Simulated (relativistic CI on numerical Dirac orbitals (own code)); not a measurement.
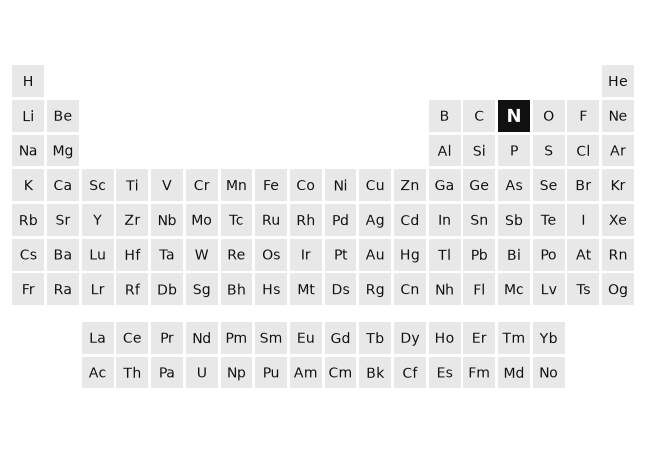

Fig. 1: The place of nitrogen in the periodic table.

## Relativistic CI calculation for N⁺

System: N⁺.
Method: Dirac-Coulomb-Breit CI, KLI orbitals optimised for each configuration, model QED (radiative potential, 1s self-energy scaled to tabulated hydrogen-like ionisation energies), numerical settings as typed (relativistic CI on numerical Dirac orbitals, in-house).

Input file:
```
atom N  Z=7  charge=1  electrons=6
nucleus A=14  rms_radius_fm=2.5582
hamiltonian dirac-coulomb  breit=on  qed=on  c_scale=1
orbitals kli  potential=per-configuration
slater_scale 1
correlation none
mixing on
grid step=0.0125 r_max=34.5
scf mixing=0.4 start=green max_iterations=66 tolerance=2e-08 node_fill=0.05
configurations
  [He] 2s2 2p2
  [He] 2s 2p3 3s
end
```

The run was one of a batch that the task file lists, launched with:
```bash
python <driver script> task.json out
```

The program writes its results to a structured record and prints no log; tables and figures of this report are taken from that record.

Outcome:

- outcome: refused by the program
- hardware: 1 CPU thread, shared host

Diagnosis:

One thing in this input was made wrong on purpose: configuration. The program refused the input; the driver noted: configuration [He] 2s 2p3 3s has 7 electrons, the ion has 6.
